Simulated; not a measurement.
Geometry relaxation of MgO (charge +1)

- system: MgO (magnesium oxide), charge +1, multiplicity 2
- method: CCSD(T)/cc-pVDZ, UHF

The geometry was optimised with CCSD(T)/cc-pVDZ. Figures and captions count atoms from 1; the log counts them from 0 in places.

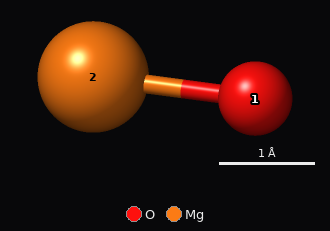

Fig. 1: The input geometry (ball-and-stick view, seen at a tilt; atoms are numbered from 1 in the order of the input). Sticks mark near contacts.

### Input
```yaml
crystal:
  periodic: [false, false, false]
  atoms:
    - {symbol: O, position_ang: [0.000000, -0.000000, -0.066001]}
    - {symbol: Mg, position_ang: [-0.000000, 0.000000, 1.707971]}
basis:
  gaussian:
    orbitals: cc-pVDZ
scf:
  omitted_lower_state_checks: [cluster_reference]
accuracy: high
total_charge: 1
magnetization:
  spin_polarized: true
  initial_magnetization: 1
relax: {}
correlation:
  method: ccsd_t
```

Command:
```bash
dft run in.yaml --threads 1 --pin off --max-ram 3480MiB --events-out events.jsonl --progress --plain --runs-dir runs
```

### Log
```
The last accepted step is kept in runs//last_step.txt (removed where the run ends without a failure and the disk answers)
Functional definition: HF
  name "HF"
  exchange = exact_x
  correlation = 0
these checks for a lower state are left out or cut short: cluster_reference
610 factors; integrals over basis functions are off by at most 2.1e-9 eV
mean field evaluation 1: about -7453.8914 eV, gradient 4.0e1 eV
mean field evaluation 2: about -7453.8951 eV, gradient 4.0e1 eV
mean field evaluation 4: about -7460.2902 eV, gradient 1.9e0 eV
mean field evaluation 8: about -7460.3137 eV, gradient 1.1e-3 eV
mean field evaluation 16: about -7459.0766 eV, gradient 1.4e1 eV
mean field evaluation 32: about -7460.3121 eV, gradient 1.5e-2 eV
mean field evaluation 64: about -7460.3051 eV, gradient 2.3e-1 eV
mean field evaluation 96: about -7459.1308 eV, gradient 9.4e-1 eV
mean field evaluation 128: about -7459.3754 eV, gradient 3.9e0 eV
mean field -7460.31208898 eV, -274.1614124889 hartree, gradient 3.7e-8 eV, S^2 0.764962; 12 other end points of the search recorded, 0 dependent functions left out
2 core orbitals not correlated: weight in the atoms' cores, before any rotation towards them, 1.000 or more for the frozen orbitals, at most 0.000 for the correlated occupied ones
reference -7460.31208898 eV, -274.1614124889 hartree; 8, 7 occupied and 22, 23 virtual orbitals, 610 factors
second order -4.40060009 eV of doubles, -0.00000000 eV of singles
cycle   1  -4.52500873 eV  change   -1.2e-1 eV  update   7.9e-2
cycle   2  -4.64117981 eV  change   -1.2e-1 eV  update   3.0e-2
cycle   3  -4.70191419 eV  change   -6.1e-2 eV  update   2.3e-2
cycle   4  -4.71235356 eV  change   -1.0e-2 eV  update   9.0e-3
cycle   5  -4.70637399 eV  change    6.0e-3 eV  update   4.6e-3
cycle   6  -4.70649233 eV  change   -1.2e-4 eV  update   2.4e-3
cycle   7  -4.70899230 eV  change   -2.5e-3 eV  update   1.4e-3
cycle   8  -4.70956457 eV  change   -5.7e-4 eV  update   6.7e-4
cycle   9  -4.70959665 eV  change   -3.2e-5 eV  update   3.7e-4
cycle  10  -4.70963513 eV  change   -3.8e-5 eV  update   1.9e-4
cycle  11  -4.70965883 eV  change   -2.4e-5 eV  update   8.9e-5
cycle  12  -4.70969137 eV  change   -3.3e-5 eV  update   3.8e-5
cycle  13  -4.70968772 eV  change    3.6e-6 eV  update   1.6e-5
cycle  14  -4.70969395 eV  change   -6.2e-6 eV  update   8.8e-6
cycle  15  -4.70969080 eV  change    3.1e-6 eV  update   4.1e-6
cycle  16  -4.70969096 eV  change   -1.6e-7 eV  update   1.6e-6
cycle  17  -4.70969116 eV  change   -2.0e-7 eV  update   8.1e-7
cycle  18  -4.70969146 eV  change   -3.0e-7 eV  update   4.5e-7
cycle  19  -4.70969165 eV  change   -1.9e-7 eV  update   2.2e-7
cycle  20  -4.70969171 eV  change   -6.3e-8 eV  update   1.1e-7
cycle  21  -4.70969173 eV  change   -1.8e-8 eV  update   6.8e-8
cycle  22  -4.70969172 eV  change    1.3e-8 eV  update   3.9e-8
cycle  23  -4.70969170 eV  change    1.5e-8 eV  update   2.3e-8
cycle  24  -4.70969146 eV  change    2.4e-7 eV  update   5.3e-8
cycle  25  -4.70969148 eV  change   -1.5e-8 eV  update   1.9e-8
cycle  26  -4.70969147 eV  change    4.7e-9 eV  update   1.0e-8
cycle  27  -4.70969147 eV  change    1.4e-9 eV  update   4.9e-9
cycle  28  -4.70969147 eV  change   -2.1e-9 eV  update   2.7e-9
cycle  29  -4.70969147 eV  change  -1.5e-10 eV  update   1.3e-9
perturbative correction -0.10526802 eV, -0.0038685285 hartree
the calculation of the forces begins
relax step   1: F+E_penalty+E_count = -7465.12704848 eV  Δ(F+E_penalty+E_count) = +0.000e0 eV  max|allowed force component| = 1.945e0 eV/Å  Δτ_max = 0.0000 Å  (507 SCF iters, accepted)
these checks for a lower state are left out or cut short: starts, cluster_reference, orbital_swaps, neighbouring_geometries, increment
610 factors; integrals over basis functions are off by at most 2.1e-9 eV
mean field -7460.34195523 eV, -274.1625100535 hartree, gradient 2.7e-8 eV, S^2 0.769712; 0 other end points of the search recorded, 0 dependent functions left out
2 core orbitals not correlated: weight in the atoms' cores, before any rotation towards them, 1.000 or more for the frozen orbitals, at most 0.000 for the correlated occupied ones
reference -7460.34195523 eV, -274.1625100535 hartree; 8, 7 occupied and 22, 23 virtual orbitals, 610 factors
second order -4.42428682 eV of doubles, -0.00000000 eV of singles
cycle   1  -4.54233278 eV  change   -1.2e-1 eV  update   8.1e-2
cycle   2  -4.66218345 eV  change   -1.2e-1 eV  update   3.2e-2
cycle   3  -4.72565978 eV  change   -6.3e-2 eV  update   2.3e-2
cycle   4  -4.73687188 eV  change   -1.1e-2 eV  update   9.3e-3
cycle   5  -4.73081118 eV  change    6.1e-3 eV  update   4.9e-3
cycle   6  -4.73103420 eV  change   -2.2e-4 eV  update   2.6e-3
cycle   7  -4.73389108 eV  change   -2.9e-3 eV  update   1.6e-3
cycle   8  -4.73459164 eV  change   -7.0e-4 eV  update   7.6e-4
cycle   9  -4.73464127 eV  change   -5.0e-5 eV  update   4.1e-4
cycle  10  -4.73469262 eV  change   -5.1e-5 eV  update   2.1e-4
cycle  11  -4.73471625 eV  change   -2.4e-5 eV  update   9.7e-5
cycle  12  -4.73474840 eV  change   -3.2e-5 eV  update   4.2e-5
cycle  13  -4.73474406 eV  change    4.3e-6 eV  update   1.8e-5
cycle  14  -4.73475008 eV  change   -6.0e-6 eV  update   9.9e-6
cycle  15  -4.73474689 eV  change    3.2e-6 eV  update   4.9e-6
cycle  16  -4.73474696 eV  change   -6.2e-8 eV  update   1.9e-6
cycle  17  -4.73474716 eV  change   -2.0e-7 eV  update   9.0e-7
cycle  18  -4.73474741 eV  change   -2.5e-7 eV  update   4.8e-7
cycle  19  -4.73474755 eV  change   -1.5e-7 eV  update   2.5e-7
cycle  20  -4.73474757 eV  change   -1.1e-8 eV  update   1.3e-7
cycle  21  -4.73474756 eV  change    3.4e-9 eV  update   8.6e-8
cycle  22  -4.73474762 eV  change   -5.6e-8 eV  update   5.5e-8
cycle  23  -4.73474764 eV  change   -2.0e-8 eV  update   3.6e-8
cycle  24  -4.73474742 eV  change    2.1e-7 eV  update   5.6e-8
cycle  25  -4.73474745 eV  change   -3.1e-8 eV  update   2.3e-8
cycle  26  -4.73474745 eV  change    7.1e-9 eV  update   1.6e-8
cycle  27  -4.73474745 eV  change   -5.5e-9 eV  update   8.2e-9
cycle  28  -4.73474746 eV  change   -3.2e-9 eV  update   3.9e-9
cycle  29  -4.73474746 eV  change   -1.0e-9 eV  update   1.7e-9
perturbative correction -0.11008659 eV, -0.0040456076 hartree
the calculation of the forces begins
relax step   2: F+E_penalty+E_count = -7465.18678928 eV  Δ(F+E_penalty+E_count) = -5.974e-2 eV  max|allowed force component| = 1.025e0 eV/Å  Δτ_max = 0.0203 Å  (47 SCF iters, accepted)
these checks for a lower state are left out or cut short: starts, cluster_reference, orbital_swaps, neighbouring_geometries, increment
610 factors; integrals over basis functions are off by at most 2.1e-9 eV
mean field evaluation 160: about -7460.3292 eV, gradient 1.3e-7 eV
mean field -7460.32924217 eV, -274.1620428570 hartree, gradient 1.6e-8 eV, S^2 0.782834; 0 other end points of the search recorded, 0 dependent functions left out
2 core orbitals not correlated: weight in the atoms' cores, before any rotation towards them, 1.000 or more for the frozen orbitals, at most 0.000 for the correlated occupied ones
reference -7460.32924217 eV, -274.1620428570 hartree; 8, 7 occupied and 22, 23 virtual orbitals, 610 factors
second order -4.45164442 eV of doubles, -0.00000000 eV of singles
cycle   1  -4.56340419 eV  change   -1.1e-1 eV  update   8.4e-2
cycle   2  -4.68804947 eV  change   -1.2e-1 eV  update   3.4e-2
cycle   3  -4.75602303 eV  change   -6.8e-2 eV  update   2.4e-2
cycle   4  -4.76859653 eV  change   -1.3e-2 eV  update   1.0e-2
cycle   5  -4.76268056 eV  change    5.9e-3 eV  update   5.6e-3
cycle   6  -4.76348564 eV  change   -8.1e-4 eV  update   3.2e-3
cycle   7  -4.76716884 eV  change   -3.7e-3 eV  update   1.9e-3
cycle   8  -4.76810467 eV  change   -9.4e-4 eV  update   9.0e-4
cycle   9  -4.76817292 eV  change   -6.8e-5 eV  update   4.5e-4
cycle  10  -4.76824453 eV  change   -7.2e-5 eV  update   2.2e-4
cycle  11  -4.76826710 eV  change   -2.3e-5 eV  update   9.9e-5
cycle  12  -4.76829210 eV  change   -2.5e-5 eV  update   4.1e-5
cycle  13  -4.76828820 eV  change    3.9e-6 eV  update   1.8e-5
cycle  14  -4.76829279 eV  change   -4.6e-6 eV  update   9.3e-6
cycle  15  -4.76828990 eV  change    2.9e-6 eV  update   5.2e-6
cycle  16  -4.76828954 eV  change    3.6e-7 eV  update   2.1e-6
cycle  17  -4.76828963 eV  change   -8.8e-8 eV  update   9.9e-7
cycle  18  -4.76828976 eV  change   -1.3e-7 eV  update   4.9e-7
cycle  19  -4.76828982 eV  change   -6.5e-8 eV  update   3.0e-7
cycle  20  -4.76828978 eV  change    4.5e-8 eV  update   1.7e-7
cycle  21  -4.76828987 eV  change   -9.5e-8 eV  update   1.1e-7
cycle  22  -4.76828998 eV  change   -1.0e-7 eV  update   7.9e-8
cycle  23  -4.76829001 eV  change   -3.0e-8 eV  update   5.3e-8
cycle  24  -4.76829004 eV  change   -3.1e-8 eV  update   3.6e-8
cycle  25  -4.76828963 eV  change    4.1e-7 eV  update   8.0e-8
cycle  26  -4.76828967 eV  change   -4.5e-8 eV  update   3.4e-8
cycle  27  -4.76828967 eV  change    8.5e-9 eV  update   1.8e-8
cycle  28  -4.76828966 eV  change    3.4e-9 eV  update   8.4e-9
cycle  29  -4.76828966 eV  change  -8.5e-10 eV  update   4.0e-9
cycle  30  -4.76828966 eV  change   1.3e-10 eV  update   1.8e-9
perturbative correction -0.11648200 eV, -0.0042806345 hartree
the calculation of the forces begins
WARN: the results are in doubt because the forces depend on a large response of the orbitals (multiplier 0.012) and may be wrong
relax step   3: F+E_penalty+E_count = -7465.21401383 eV  Δ(F+E_penalty+E_count) = -2.722e-2 eV  max|allowed force component| = 1.288e-2 eV/Å  Δτ_max = 0.0280 Å  (49 SCF iters, accepted)
these checks for a lower state are left out or cut short: starts, cluster_reference, orbital_swaps, neighbouring_geometries, increment
610 factors; integrals over basis functions are off by at most 2.1e-9 eV
mean field -7460.32979569 eV, -274.1620631985 hartree, gradient 3.9e-8 eV, S^2 0.782545; 0 other end points of the search recorded, 0 dependent functions left out
2 core orbitals not correlated: weight in the atoms' cores, before any rotation towards them, 1.000 or more for the frozen orbitals, at most 0.000 for the correlated occupied ones
reference -7460.32979569 eV, -274.1620631985 hartree; 8, 7 occupied and 22, 23 virtual orbitals, 610 factors
second order -4.45133831 eV of doubles, -0.00000000 eV of singles
cycle   1  -4.56314771 eV  change   -1.1e-1 eV  update   8.4e-2
cycle   2  -4.68773051 eV  change   -1.2e-1 eV  update   3.4e-2
cycle   3  -4.75562802 eV  change   -6.8e-2 eV  update   2.4e-2
cycle   4  -4.76817636 eV  change   -1.3e-2 eV  update   1.0e-2
cycle   5  -4.76225386 eV  change    5.9e-3 eV  update   5.5e-3
cycle   6  -4.76304244 eV  change   -7.9e-4 eV  update   3.1e-3
cycle   7  -4.76670961 eV  change   -3.7e-3 eV  update   1.9e-3
cycle   8  -4.76764143 eV  change   -9.3e-4 eV  update   9.0e-4
cycle   9  -4.76770927 eV  change   -6.8e-5 eV  update   4.5e-4
cycle  10  -4.76778071 eV  change   -7.1e-5 eV  update   2.2e-4
cycle  11  -4.76780321 eV  change   -2.2e-5 eV  update   9.9e-5
cycle  12  -4.76782849 eV  change   -2.5e-5 eV  update   4.1e-5
cycle  13  -4.76782465 eV  change    3.8e-6 eV  update   1.8e-5
cycle  14  -4.76782911 eV  change   -4.5e-6 eV  update   9.3e-6
cycle  15  -4.76782623 eV  change    2.9e-6 eV  update   5.2e-6
cycle  16  -4.76782607 eV  change    1.6e-7 eV  update   2.1e-6
cycle  17  -4.76782607 eV  change   -1.0e-9 eV  update   9.8e-7
cycle  18  -4.76782618 eV  change   -1.1e-7 eV  update   5.0e-7
cycle  19  -4.76782630 eV  change   -1.1e-7 eV  update   3.0e-7
cycle  20  -4.76782629 eV  change    2.4e-9 eV  update   1.7e-7
cycle  21  -4.76782626 eV  change    3.4e-8 eV  update   1.1e-7
cycle  22  -4.76782636 eV  change   -9.8e-8 eV  update   8.0e-8
cycle  23  -4.76782643 eV  change   -7.3e-8 eV  update   5.0e-8
cycle  24  -4.76782645 eV  change   -2.1e-8 eV  update   3.2e-8
cycle  25  -4.76782608 eV  change    3.7e-7 eV  update   6.9e-8
cycle  26  -4.76782611 eV  change   -2.9e-8 eV  update   2.8e-8
cycle  27  -4.76782610 eV  change    9.0e-9 eV  update   1.4e-8
cycle  28  -4.76782610 eV  change    4.6e-9 eV  update   5.6e-9
cycle  29  -4.76782609 eV  change    1.7e-9 eV  update   3.2e-9
cycle  30  -4.76782609 eV  change    1.1e-9 eV  update   1.6e-9
perturbative correction -0.11639703 eV, -0.0042775121 hartree
the calculation of the forces begins
relax step   4: F+E_penalty+E_count = -7465.21401882 eV  Δ(F+E_penalty+E_count) = -4.987e-6 eV  max|allowed force component| = 5.172e-4 eV/Å  Δτ_max = 0.0004 Å  (37 SCF iters, accepted)
these checks for a lower state are left out or cut short: cluster_reference
610 factors; integrals over basis functions are off by at most 2.1e-9 eV
mean field evaluation 192: about -7460.3298 eV, gradient 1.8e-8 eV
mean field evaluation 224: about -7449.4758 eV, gradient 3.4e1 eV
mean field evaluation 256: about -7460.3221 eV, gradient 4.7e-1 eV
mean field evaluation 288: about -7460.2985 eV, gradient 1.0e0 eV
mean field evaluation 320: about -7458.6098 eV, gradient 5.2e0 eV
mean field evaluation 352: about -7460.1565 eV, gradient 2.0e0 eV
mean field -7460.32979569 eV, -274.1620631985 hartree, gradient 3.9e-8 eV, S^2 0.782545; 16 other end points of the search recorded, 0 dependent functions left out
2 core orbitals not correlated: weight in the atoms' cores, before any rotation towards them, 1.000 or more for the frozen orbitals, at most 0.000 for the correlated occupied ones
reference -7460.32979569 eV, -274.1620631985 hartree; 8, 7 occupied and 22, 23 virtual orbitals, 610 factors
second order -4.45133831 eV of doubles, -0.00000000 eV of singles
cycle   1  -4.56314771 eV  change   -1.1e-1 eV  update   8.4e-2
cycle   2  -4.68773051 eV  change   -1.2e-1 eV  update   3.4e-2
cycle   3  -4.75562802 eV  change   -6.8e-2 eV  update   2.4e-2
cycle   4  -4.76817636 eV  change   -1.3e-2 eV  update   1.0e-2
cycle   5  -4.76225386 eV  change    5.9e-3 eV  update   5.5e-3
cycle   6  -4.76304244 eV  change   -7.9e-4 eV  update   3.1e-3
cycle   7  -4.76670961 eV  change   -3.7e-3 eV  update   1.9e-3
cycle   8  -4.76764143 eV  change   -9.3e-4 eV  update   9.0e-4
cycle   9  -4.76770927 eV  change   -6.8e-5 eV  update   4.5e-4
cycle  10  -4.76778071 eV  change   -7.1e-5 eV  update   2.2e-4
cycle  11  -4.76780321 eV  change   -2.2e-5 eV  update   9.9e-5
cycle  12  -4.76782849 eV  change   -2.5e-5 eV  update   4.1e-5
cycle  13  -4.76782465 eV  change    3.8e-6 eV  update   1.8e-5
cycle  14  -4.76782911 eV  change   -4.5e-6 eV  update   9.3e-6
cycle  15  -4.76782623 eV  change    2.9e-6 eV  update   5.2e-6
cycle  16  -4.76782607 eV  change    1.6e-7 eV  update   2.1e-6
cycle  17  -4.76782607 eV  change   -1.0e-9 eV  update   9.8e-7
cycle  18  -4.76782618 eV  change   -1.1e-7 eV  update   5.0e-7
cycle  19  -4.76782630 eV  change   -1.1e-7 eV  update   3.0e-7
cycle  20  -4.76782629 eV  change    2.4e-9 eV  update   1.7e-7
cycle  21  -4.76782626 eV  change    3.4e-8 eV  update   1.1e-7
cycle  22  -4.76782636 eV  change   -9.8e-8 eV  update   8.0e-8
cycle  23  -4.76782643 eV  change   -7.3e-8 eV  update   5.0e-8
cycle  24  -4.76782645 eV  change   -2.1e-8 eV  update   3.2e-8
cycle  25  -4.76782608 eV  change    3.7e-7 eV  update   6.9e-8
cycle  26  -4.76782611 eV  change   -2.9e-8 eV  update   2.8e-8
cycle  27  -4.76782610 eV  change    9.1e-9 eV  update   1.4e-8
cycle  28  -4.76782610 eV  change    4.5e-9 eV  update   5.6e-9
cycle  29  -4.76782609 eV  change    1.8e-9 eV  update   3.1e-9
cycle  30  -4.76782609 eV  change    1.1e-9 eV  update   1.6e-9
```

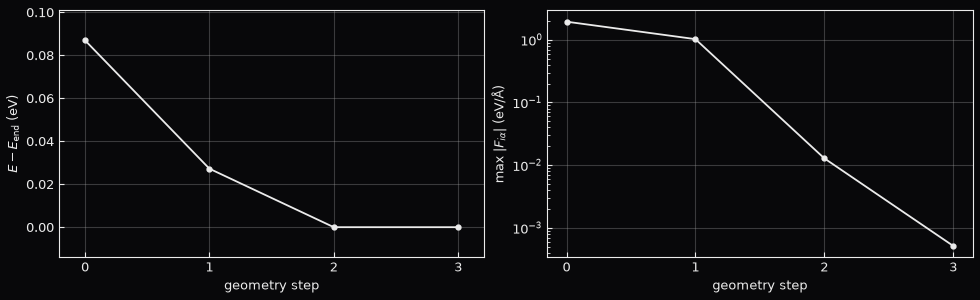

Fig. 2: Progress of the relaxation, step by step (the first geometry is step 0 here and step 1 in the log).

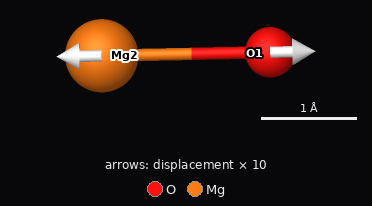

Fig. 3: The starting structure with the displacements as white arrows, magnified 10 times (ball-and-stick view, seen at a tilt). The two geometries are laid on each other by the best rigid fit. After 3 geometry steps the energy has fallen by 0.087 eV. The largest force component goes from 1.9 to 0.00052 eV/Å. The largest moves after the best rigid fit, 0.048 Å, are those of O1 and Mg2. Largest moves by element: Mg 0.048 Å, O 0.048 Å. Among the contacts that change: O1–Mg2 1.774 → 1.870 Å. (Atoms are counted from 1 in the order of the input.)

```
perturbative correction -0.11639703 eV, -0.0042775121 hartree
the calculation of the forces begins
Total energy: -7465.21401882 eV, -274.3415550878 hartree
Atom 0 at    -0.000000    -0.000000    -0.113890 Å, force    -0.000000     0.000000    -0.000517 eV/Å
Atom 1 at     0.000000     0.000000     1.755860 Å, force     0.000000    -0.000000     0.000517 eV/Å
Dipole moment:    -0.000000     0.000000     1.761847 e Å
Checks for a lower state left out: cluster_reference
```

### Trajectory as extended XYZ (Å, eV, eV/Å), 4 frames, from step=1 to step=4
```
2
Properties=species:S:1:pos:R:3:forces:R:3 step=1 energy=-7465.12705
O     0.0000    0.0000   -0.0660    0.0000   0.0000  -1.9447
Mg    0.0000    0.0000    1.7080    0.0000   0.0000   1.9447
2
Properties=species:S:1:pos:R:3:forces:R:3 step=2 energy=-7465.18679
O     0.0000    0.0000   -0.0863    0.0000   0.0000  -1.0246
Mg    0.0000    0.0000    1.7283    0.0000   0.0000   1.0246
2
Properties=species:S:1:pos:R:3:forces:R:3 step=3 energy=-7465.21401
O     0.0000    0.0000   -0.1143    0.0000   0.0000   0.0129
Mg    0.0000    0.0000    1.7563    0.0000   0.0000  -0.0129
2
Properties=species:S:1:pos:R:3:forces:R:3 step=4 energy=-7465.21402
O     0.0000    0.0000   -0.1139    0.0000   0.0000  -0.0005
Mg    0.0000    0.0000    1.7559    0.0000   0.0000   0.0005
```

### Results in brief

| quantity | value |
| --- | --- |
| outcome | converged |
| total energy | −274.341555 hartree |
| SCF energy | −274.162063 hartree |
| MP2 energy | −274.325647 hartree |
| CCSD energy | −274.337278 hartree |
| correlation energy | −0.179492 hartree |
| (T) correction | −0.004278 hartree |
| basis functions | 32 |
| largest force | 0.001 eV/Å |
| T1 diagnostic | 0.022 |
| ⟨S²⟩ | 0.783 |
| SCF solution under orbital rotations | stable |
| hardware | 1 thread of Arm Neoverse V2, 24 GiB of memory available, shared host |
| wall time | 21 s |
| peak memory | 0.15 GiB |
